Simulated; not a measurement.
## Run report: LaPt₃, single-point calculation

System: LaPt₃ (Pm-3m, 4 atoms in the cell).
Method: DFT PBEsol, spin-orbit coupling, plane waves, PAW.

It belongs to a series of runs on one base structure; here: volume × 1.05, atoms carried along. Figures and captions count atoms from 1; the log counts them from 0 in places.

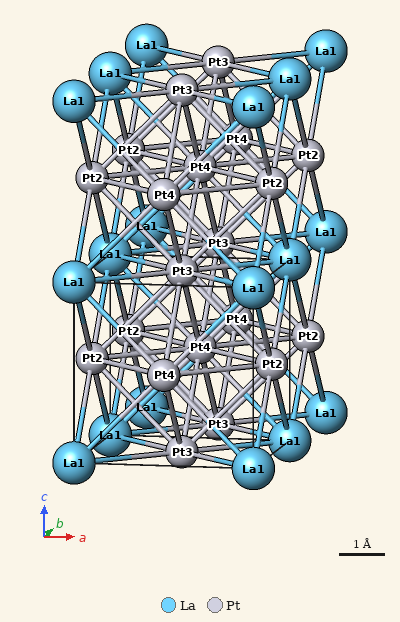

**Figure 1.** The input geometry (ball-and-stick view of the cell of the calculation, repeated 1 × 2 × 2, seen at an oblique angle; atoms are numbered from 1 in the order of the input).

Input file
```yaml
crystal:
  lattice:
    - [4.1413107008, 0.0, 0.0]
    - [0.0, 4.1413107008, 0.0]
    - [0.0, 0.0, 4.1413107008]
  atoms:
    - { symbol: La, position: [0.0, 0.0, 0.0] }
    - { symbol: Pt, position: [0.0, 0.5, 0.5] }
    - { symbol: Pt, position: [0.5, 0.5, 0.0] }
    - { symbol: Pt, position: [0.5, 0.0, 0.5] }
basis:
  ecutwfc: 420
  ecutrho_ratio: 4
kpoints:
  mp_grid: { grid: [6, 6, 6] }
hamiltonian:
  xc: pbesol
scf:
  occupations: { method: gaussian, width: 0.05 }
output:
  forces: true
  stress: true
  eigenvalues: true
  populations: true
  hubbard: { sites: [{ species: La, l: f }] }
  topological_invariants: true
magnetization:
  noncollinear: true
  spin_orbit: true
```

Machine: 8 threads of Intel Xeon (Granite Rapids), 32 GiB of memory available, shared host.

Launched with:
```bash
dft run input.yaml --threads 8 --pin off --max-ram 15360MiB --backend cpu --events-out ev --progress --plain --runs-dir out
```

Log
```
La: projections on atomic orbitals take those of the free atom [Kr 4d10] 4f0 5s2 5p6 5d1 6s2, of charge +0.00 (hamiltonian.pseudopotentials.projection_atoms); the dataset's partial waves leave at most 8.5e-6 of an orbital's norm unspanned inside its sphere
band count auto-derived: 98 (N_el = 65.0; filled up to band 65; 78 without output.topological_invariants, output.pair_interaction, output.eigenstates.de_dk, output.active_space.bands or, under a hybrid functional, output.transmission)
Engine: dft, x86_64-unknown-linux-gnu
Pseudopotentials: kind: paw_fr
Pseudopotential: La, paw_fr, valence charge 11, recommended cutoff 420 eV (normal), La.paw#standard-fr
Pseudopotential: Pt, paw_fr, valence charge 18, recommended cutoff 420 eV (normal), Pt.paw#standard-fr
Functional definition: PBEsol
  exchange = pbesol_x
  correlation = pbesol_c
non-collinear run that drives no moment, with spin-orbit: no starting moment large enough to seed its density (crystal.atoms[].spin), no starting occupations that ask for one, no magnetisation constraint and no magnetic field, so the semilocal B_xc is pinned to zero
Crystal: 4 atoms, lattice volume = 71.025 Å³
Basis set: ecut = 420 eV, 1357 PW (Γ), exchange–correlation on 60×60×60 points (8 copies of the dense FFT grid, shifted against one another)
Bands: 98, of which v1, the nominal top of the filled ones, is band 65 counted from 1 (64 counted from 0)
Symmetry: 48 space group operations + 48 with time reversal
Magnetic group: BNS 221.93 (UNI 1595), of the structure as read, at distance tolerance 4.1e-5 Å
k-points: 20 of 216
Projection manifold: j_resolved (fully-relativistic pseudo-atomic orbitals)
Non-local potential: La, projectors of the file, l = 0: 3, l = 1: 4, l = 2: 4, l = 3: 6
Non-local potential: Pt, projectors of the file, l = 0: 3, l = 1: 4, l = 2: 4, l = 3: 2
PAW form: soft (Blöchl's): semilocal exchange-correlation on the pseudo side does not see the compensation charge
PAW frozen core: La, regenerated for the run's functional, and the local potential with it (the file was generated under x = pbe(κ = 0.804, μ = 0.2195149727645171), c = pbe(β = 0.06672455060314922))
PAW frozen core: Pt, regenerated for the run's functional, and the local potential with it (the file was generated under x = pbe(κ = 0.804, μ = 0.2195149727645171), c = pbe(β = 0.06672455060314922))
PAW one-centre angular grid: La, 590 points (default); XC on 64 Gauss nodes
PAW one-centre angular grid: Pt, 590 points (default); XC on 64 Gauss nodes
Initial density: superposition of atomic densities (chi_scale 0.1, normalization cell, long waves kept (reshape's long-wave potential 0.00 eV rms))
Initial wavefunctions: pseudopotential atomic-orbital guess
Functional: x = pbesol(κ = 0.804, μ = 0.12345679012345678), c = pbesol(β = 0.046)
SCF iter   1: F=—  HF=-43436.705375 eV  |F-HF|=—  |Δ(HF+E_count)|=         —  Δρ=4.44e-1  dr2=2.76e2  dr2_m=0.00e0 (ungated)  ethr=3.10e-3  |M|=0.00e0 ∫|m|=0.00e0 μB  |m|>n=0.0e0 m-floor=0.0e0 τ_xc=0.0e0  β_m=0.30  ⟨swp⟩=5.0  Hψ=3977  notcnv=0  defer=110
preconditioner: auto → Kerker (q_TF=auto, 2.688 Å⁻¹)  [metal: Δε(μ)=0.015 eV  Ē_g=8.307 eV  σ=0.050 eV  W_gap=0.16  n_scr=26 (ndim 8)  ℏωp=27.5 eV  f_vac=0.000  D(μ)=11.64/eV (n_scr^D=178)]
spin=Noncollinear: Kerker preconditioning applied to the charge; magnetization (m_x, m_y, m_z) channels mix plain (no charge-response kernel on spin).
SCF iter   2: F=—  HF=-43424.779850 eV  |F-HF|=—  |Δ(HF+E_count)|=    1.19e1  Δρ=8.47e-2  dr2=4.13e0  dr2_m=0.00e0 (ungated)  ethr=3.10e-3  |M|=0.00e0 ∫|m|=0.00e0 μB  |m|>n=0.0e0 m-floor=0.0e0 τ_xc=0.0e0  β_m=0.28  ⟨swp⟩=4.0  Hψ=1941  notcnv=0  defer=470
SCF iter   3: F=—  HF=-43424.082888 eV  |F-HF|=—  |Δ(HF+E_count)|=   6.97e-1  Δρ=6.62e-2  dr2=2.54e0  dr2_m=0.00e0 (ungated)  ethr=3.10e-3  |M|=0.00e0 ∫|m|=0.00e0 μB  |m|>n=0.0e0 m-floor=0.0e0 τ_xc=0.0e0  β_m=0.64  ⟨swp⟩=1.9  Hψ=1197  notcnv=0  defer=520
SCF iter   4: F=—  HF=-43422.861616 eV  |F-HF|=—  |Δ(HF+E_count)|=    1.22e0  Δρ=6.68e-3  dr2=7.18e-2  dr2_m=0.00e0 (ungated)  ethr=3.10e-3  |M|=0.00e0 ∫|m|=0.00e0 μB  |m|>n=0.0e0 m-floor=0.0e0 τ_xc=0.0e0  β_m=0.82  ⟨swp⟩=3.6  Hψ=1487  notcnv=0  defer=536
SCF iter   5: F=—  HF=-43422.861695 eV  |F-HF|=—  |Δ(HF+E_count)|=   7.88e-5  Δρ=4.78e-3  dr2=3.85e-2  dr2_m=0.00e0 (ungated)  ethr=1.10e-4  |M|=0.00e0 ∫|m|=0.00e0 μB  |m|>n=0.0e0 m-floor=0.0e0 τ_xc=0.0e0  β_m=0.91  ⟨swp⟩=2.6  Hψ=1445  notcnv=0  defer=554
SCF iter   6: F=—  HF=-43422.857270 eV  |F-HF|=—  |Δ(HF+E_count)|=   4.42e-3  Δρ=3.67e-3  dr2=1.78e-2  dr2_m=0.00e0 (ungated)  ethr=5.93e-5  |M|=0.00e0 ∫|m|=0.00e0 μB  |m|>n=0.0e0 m-floor=0.0e0 τ_xc=0.0e0  β_m=0.96  ⟨swp⟩=1.9  Hψ=1034  notcnv=0  defer=562
SCF iter   7: F=—  HF=-43422.852702 eV  |F-HF|=—  |Δ(HF+E_count)|=   4.57e-3  Δρ=1.38e-3  dr2=2.49e-3  dr2_m=0.00e0 (ungated)  ethr=2.73e-5  |M|=0.00e0 ∫|m|=0.00e0 μB  |m|>n=0.0e0 m-floor=0.0e0 τ_xc=0.0e0  β_m=0.98  ⟨swp⟩=2.3  Hψ=1256  notcnv=0  defer=562
SCF iter   8: F=—  HF=-43422.851922 eV  |F-HF|=—  |Δ(HF+E_count)|=   7.79e-4  Δρ=2.74e-4  dr2=1.08e-4  dr2_m=0.00e0 (ungated)  ethr=3.83e-6  |M|=0.00e0 ∫|m|=0.00e0 μB  |m|>n=0.0e0 m-floor=0.0e0 τ_xc=0.0e0  β_m=0.99  ⟨swp⟩=2.1  Hψ=1248  notcnv=0  defer=562
SCF iter   9: F=—  HF=-43422.851913 eV  |F-HF|=—  |Δ(HF+E_count)|=   9.56e-6  Δρ=2.28e-4  dr2=6.67e-5  dr2_m=0.00e0 (ungated)  ethr=1.66e-7  |M|=0.00e0 ∫|m|=0.00e0 μB  |m|>n=0.0e0 m-floor=0.0e0 τ_xc=0.0e0  β_m=0.97  ⟨swp⟩=1.2  Hψ=707  notcnv=0  defer=562
SCF iter  10: F=—  HF=-43422.851895 eV  |F-HF|=—  |Δ(HF+E_count)|=   1.76e-5  Δρ=9.89e-6  dr2=6.26e-8  dr2_m=0.00e0 (ungated)  ethr=1.54e-10  |M|=0.00e0 ∫|m|=0.00e0 μB  |m|>n=0.0e0 m-floor=0.0e0 τ_xc=0.0e0  β_m=0.98  ⟨swp⟩=11.3  Hψ=6576  notcnv=0
SCF iter  11: F=-43422.851895 eV  HF=-43422.851895 eV  |F-HF|=2.98e-9  |Δ(HF+E_count)|=  7.49e-10  Δρ=2.58e-6  dr2=5.49e-9  dr2_m=0.00e0 (ungated)  ethr=9.64e-11  |M|=0.00e0 ∫|m|=0.00e0 μB  |m|>n=0.0e0 m-floor=0.0e0 τ_xc=0.0e0  ⟨swp⟩=2.7  Hψ=2466  notcnv=0
Converged-ψ floor refinement (derivative, response, wavefunction or occupation consumer): ⟨swp⟩=5.2  Hψ=7208  notcnv=0
SCF 1 converged in 11 iterations: F = -43422.851895 eV  dr2 = 5.49e-9
  greatest PAW one-centre occupation: 1.000 electrons in one spin orbital (limit 2), on the Pt atom at site 3 (counted from 0), in its partial waves of l = 0
```

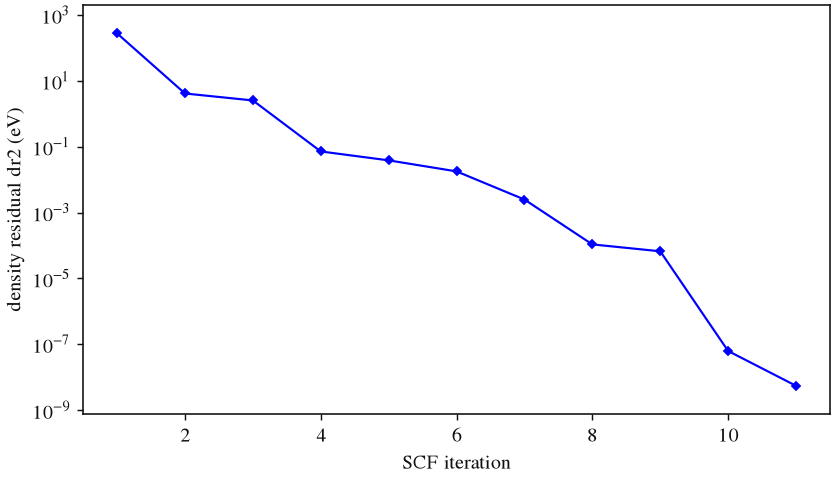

**Figure 2.** Convergence of the self-consistent field: density residual dr2 against the SCF iteration. The residual falls at every step.

```
SCF converged after 11 iterations
Magnetization: |M| = 0.0000 μB,  M = (+0.0000, +0.0000, +0.0000) μB
Absolute magnetization: 0.0000 μB (∫|m|)
  site 0: m = (+0.0000, +0.0000, +0.0000) μB, |m| = 0.0000 μB  (R = 1.21 Å)
  site 1: m = (+0.0000, +0.0000, +0.0000) μB, |m| = 0.0000 μB  (R = 1.21 Å)
  site 2: m = (+0.0000, +0.0000, +0.0000) μB, |m| = 0.0000 μB  (R = 1.21 Å)
  site 3: m = (+0.0000, +0.0000, +0.0000) μB, |m| = 0.0000 μB  (R = 1.21 Å)
Free energy (F): -43422.851895 eV
Harris-Foulkes:  -43422.851895 eV  (|F-HF|=2.98e-9)
Internal energy: -43422.849487 eV  (E = F + TS)
E sigma→0 (E₀):  -43422.850691 eV
Entropy (-TS):   -0.002409 eV (-0.602 meV/atom)
Fermi energy:    19.964860 eV
--- Per-component energies (eV) ---
  E_band       = -492.709303
  E_kinetic    = 2116.878890
  E_local      = -5433.531235  (includes V_loc(G=0)·N_el)
  E_nonlocal   = 672.062839
  E_hartree    = 2069.670425
  E_xc         = -923.870366
  E_vxc        = -1060.502827  (∫ρ·V_xc dr)
  E_paw        = -33361.727758  (= ΣΔE_a)
  E_vpaw       = -926.963743  (= ΣTr[D̂ρ^β])
  E_aug_tail   = 0.000422  (compensation charges beyond the density's cutoff)
  E_ewald      = -8563.379865
  E_core_change = 1.047161  (= ΣΔE_core)
  E_smearing   = -0.002409  (= −TS)
  E_closure    = 0.000000  (closes the sum)
  Σ components = -43422.851895   (vs F -43422.851895, Δ=0.00e0)
--- Forces (eV/Å), atoms counted from 1 ---
  atom   1  La     0.00000000     0.00000000     0.00000000
  atom   2  Pt     0.00000000    -0.00000000     0.00000000
  atom   3  Pt     0.00000000    -0.00000000    -0.00000000
  atom   4  Pt     0.00000000    -0.00000000    -0.00000000
  max |Σ_I F_I| component: 6.99e-29 eV/Å
--- Stress (GPa, compression-positive) ---
        2.939088      -0.000000      -0.000000
        0.000000       2.939088       0.000000
        0.000000       0.000000       2.939088
  P = ⅓ Tr σ = 2.9391 GPa (29.391 kbar)
--- Band table (eV; the first three rows and the last of 20) ---
  k-point 0: bands = ["-77.7827", "-77.7827", "-77.7678", "-77.7678", "-77.7678", "-77.7678", "-43.1587", "-43.1587", "-43.1587", "-43.1587", "-43.1053", "-43.1053", "-28.2288", "-28.2288", "-28.1832", "-28.1832", "-28.1832", "-28.1832", "-28.1140", "-28.1140", "-28.0117", "-28.0117", "-28.0117", "-28.0117", "-10.8115", "-10.8115", "3.6188", "3.6188", "5.9710", "5.9710", "5.9710", "5.9710", "12.3927", "12.3927", "14.1381", "14.1381", "14.1381", "14.1381", "14.6428", "14.6428", "14.8295", "14.8295", "14.8295", "14.8295", "15.0456", "15.0456", "17.0204", "17.0204", "17.0204", "17.0204", "17.7901", "17.7901", "19.0739", "19.0739", "19.0739", "19.0739", "19.8126", "19.8126", "19.9369", "19.9369", "20.4263", "20.4263", "20.4263", "20.4263", "22.4755", "22.4755", "22.4755", "22.4755", "23.0181", "23.0181", "23.6707", "23.6707", "23.6707", "23.6707", "23.7182", "23.7182", "24.0257", "24.0257", "24.0257", "24.0257", "24.0967", "24.0967", "25.1495", "25.1495", "25.1495", "25.1495", "25.4683", "25.4683", "27.9741", "27.9741", "27.9741", "27.9741", "27.9942", "27.9942", "30.4686", "30.4686", "30.4686", "30.4686"]
  k-point 1: bands = ["-77.7818", "-77.7818", "-77.7687", "-77.7687", "-77.7678", "-77.7678", "-43.1587", "-43.1587", "-43.1556", "-43.1556", "-43.1085", "-43.1085", "-28.2196", "-28.2196", "-28.1796", "-28.1796", "-28.1767", "-28.1767", "-28.1159", "-28.1159", "-28.0259", "-28.0259", "-28.0168", "-28.0168", "-10.7976", "-10.7976", "3.5515", "3.5515", "5.7840", "5.7840", "5.9377", "5.9377", "12.8005", "12.8005", "14.3891", "14.3891", "14.4587", "14.4587", "14.8310", "14.8310", "15.0113", "15.0113", "15.0663", "15.0663", "15.2929", "15.2929", "16.9579", "16.9579", "17.1636", "17.1636", "17.8476", "17.8476", "18.8772", "18.8772", "18.9786", "18.9786", "19.3094", "19.3094", "19.5409", "19.5409", "19.6723", "19.6723", "20.3100", "20.3100", "21.1654", "21.1654", "22.7693", "22.7693", "23.1332", "23.1332", "23.6389", "23.6389", "23.6917", "23.6917", "23.7553", "23.7553", "23.9565", "23.9565", "24.1582", "24.1582", "24.3007", "24.3007", "25.0100", "25.0100", "25.0903", "25.0903", "25.7286", "25.7286", "27.7129", "27.7129", "27.8122", "27.8122", "27.9023", "27.9023", "28.4313", "28.4313", "31.0664", "31.0664"]
  k-point 2: bands = ["-77.7795", "-77.7795", "-77.7709", "-77.7709", "-77.7678", "-77.7678", "-43.1588", "-43.1588", "-43.1475", "-43.1475", "-43.1168", "-43.1168", "-28.2048", "-28.2048", "-28.1599", "-28.1599", "-28.1590", "-28.1590", "-28.1227", "-28.1227", "-28.0641", "-28.0641", "-28.0277", "-28.0277", "-10.7696", "-10.7696", "3.4099", "3.4099", "5.4701", "5.4701", "5.8729", "5.8729", "13.7722", "13.7722", "14.9994", "14.9994", "15.0953", "15.0953", "15.2221", "15.2221", "15.6360", "15.6360", "15.7055", "15.7055", "15.8618", "15.8618", "16.7154", "16.7154", "17.4821", "17.4821", "17.9018", "17.9018", "17.9610", "17.9610", "18.2471", "18.2471", "18.5272", "18.5272", "18.7098", "18.7098", "19.1968", "19.1968", "19.3108", "19.3108", "20.3296", "20.3296", "22.4945", "22.4945", "22.7769", "22.7769", "23.5342", "23.5342", "23.7192", "23.7192", "23.9971", "23.9971", "24.0161", "24.0161", "24.2837", "24.2837", "24.3389", "24.3389", "24.6298", "24.6298", "24.6576", "24.6576", "25.7095", "25.7095", "27.1199", "27.1199", "27.5743", "27.5743", "28.4919", "28.4919", "28.9188", "28.9188", "31.4002", "31.4002"]
  k-point 19: bands = ["-77.7727", "-77.7727", "-77.7727", "-77.7727", "-77.7727", "-77.7727", "-43.1417", "-43.1417", "-43.1417", "-43.1417", "-43.1409", "-43.1409", "-28.2362", "-28.2362", "-28.2107", "-28.2107", "-28.1262", "-28.1262", "-28.1262", "-28.1262", "-28.0227", "-28.0227", "-28.0227", "-28.0227", "-10.7317", "-10.7317", "3.4096", "3.4096", "5.5861", "5.5861", "5.5861", "5.5861", "13.8196", "13.8196", "13.9702", "13.9702", "13.9702", "13.9702", "15.6589", "15.6589", "16.1931", "16.1931", "16.1931", "16.1931", "17.1222", "17.1222", "17.1886", "17.1886", "17.1886", "17.1886", "17.6441", "17.6441", "18.0083", "18.0083", "18.0083", "18.0083", "19.3911", "19.3911", "19.6850", "19.6850", "20.0942", "20.0942", "20.0942", "20.0942", "21.9051", "21.9051", "22.7597", "22.7597", "22.7597", "22.7597", "22.8171", "22.8171", "22.8171", "22.8171", "22.8627", "22.8627", "24.0060", "24.0060", "24.0564", "24.0564", "24.0564", "24.0564", "24.4317", "24.4317", "24.4317", "24.4317", "24.5176", "24.5176", "24.5297", "24.5297", "27.3333", "27.3333", "27.3333", "27.3333", "31.1491", "31.1491", "31.1491", "31.1491"]
--- Löwdin populations: 4 sites ---
  site symbol       q [e]
     0     La     11.6263
     1     Pt     17.6809
     2     Pt     17.6809
     3     Pt     17.6809
  spilling = 0.005090 (of n_electrons = 65.000000)
--- Occupation matrices: 1 shell (Löwdin-built; ε = 2.00e-2, provisional) ---
  La0 f_4F: site group Oh (m-3m)
  La0 f_4F spinor Tr n = 0.3729  λ = 0.021 0.021 0.021 0.021 0.022 0.022 0.026 0.026 0.032 0.032 0.032 0.032 0.033 0.033  [14× z3 0.14 (T1u 0.43) G3/2u(0.57)]
  Tr n, λ and their labels are of the run-group-symmetrised matrices; stabiliser: 96 of 96 elements of G0×{1,Θ} (closed), max defect 2.0e-16 at τ = 4.2e-3
--- Topological invariants of the lowest 65 bands, as many as the electrons (of this functional, at the state reached) ---
  no Z2 indices: the filled and the empty bands touch
  bands 65 and 66 are not found separated in these cells of the mesh, within one of each symmetry-equivalent set of those that the search began with, neighbours on one line: 10
    smallest gap kept 0 eV, known to 3.3e-4 eV, at k = (0.3333, 0.3333, 0.3333) in reciprocal vectors, cells: 10
  smallest direct gap kept (no minimum is searched for): 0 eV, known to 3.3e-4 eV, at k = (0.0000, 0.0000, 0.0000) in reciprocal vectors
  plane       ν
  k1 = 0      –   in a cell that reaches it, or an image of one, bands 65 and 66 touch: smallest gap kept 0 eV, known to 3.3e-4 eV, at k = (0.0000, 0.0000, 0.0000) in reciprocal vectors
  k1 = 1/2    –   in a cell that reaches it, or an image of one, bands 65 and 66 touch: smallest gap kept 0 eV, known to 3.3e-4 eV, at k = (0.0000, 0.0000, 0.3333) in reciprocal vectors
  k2 = 0      –   in a cell that reaches it, or an image of one, bands 65 and 66 touch: smallest gap kept 0 eV, known to 3.3e-4 eV, at k = (0.0000, 0.0000, 0.0000) in reciprocal vectors
  k2 = 1/2    –   in a cell that reaches it, or an image of one, bands 65 and 66 touch: smallest gap kept 0 eV, known to 3.3e-4 eV, at k = (0.0000, 0.0000, 0.3333) in reciprocal vectors
  k3 = 0      –   in a cell that reaches it, or an image of one, bands 65 and 66 touch: smallest gap kept 0 eV, known to 3.3e-4 eV, at k = (0.0000, 0.0000, 0.0000) in reciprocal vectors
  k3 = 1/2    –   in a cell that reaches it, or an image of one, bands 65 and 66 touch: smallest gap kept 0 eV, known to 3.3e-4 eV, at k = (0.0000, 0.0000, 0.3333) in reciprocal vectors
```

File populations.tsv
```
# site	symbol	l	j	q
# orbitals = lowdin
# n_electrons = 65.000000
# spilling = 0.005090
# projection_atom_La: [Kr 4d10] 4f0 5s2 5p6 5d1 6s2
0	La	0_5S	0.5	1.931047
0	La	0_6S	0.5	0.734817
0	La	1_5P	0.5	1.982238
0	La	1_5P	1.5	3.938049
0	La	2_5D	1.5	1.068301
0	La	2_5D	2.5	1.599007
0	La	3_4F	2.5	0.177774
0	La	3_4F	3.5	0.195099
1	Pt	0_5S	0.5	1.960788
1	Pt	0_6S	0.5	0.837157
1	Pt	1_5P	0.5	1.996078
1	Pt	1_5P	1.5	3.986967
1	Pt	2_5D	1.5	3.693005
1	Pt	2_5D	2.5	5.206950
2	Pt	0_5S	0.5	1.960788
2	Pt	0_6S	0.5	0.837157
2	Pt	1_5P	0.5	1.996078
2	Pt	1_5P	1.5	3.986967
2	Pt	2_5D	1.5	3.693005
2	Pt	2_5D	2.5	5.206950
3	Pt	0_5S	0.5	1.960788
3	Pt	0_6S	0.5	0.837157
3	Pt	1_5P	0.5	1.996078
3	Pt	1_5P	1.5	3.986967
3	Pt	2_5D	1.5	3.693005
3	Pt	2_5D	2.5	5.206950
```

Summary

```json
{"quantity": "outcome", "value": "converged"}
{"quantity": "space group (tolerance 0.01 Å)", "value": "Pm-3m (221)"}
{"quantity": "electrons treated", "value": "65"}
{"quantity": "free energy", "value": "−43422.8519 eV"}
{"quantity": "Fermi energy", "value": "19.965 eV"}
{"quantity": "gap on the k-point mesh", "value": "none (metallic)"}
{"quantity": "net moment of the cell", "value": "0.00 μB"}
{"quantity": "integrated absolute moment", "value": "0.00 μB"}
{"quantity": "pressure", "value": "2.94 GPa"}
{"quantity": "largest force (length of the vector)", "value": "under 0.001 eV/Å"}
{"quantity": "wall time", "value": "3.9 s (CPU time 25 s)"}
{"quantity": "peak memory", "value": "1.2 GiB"}
```
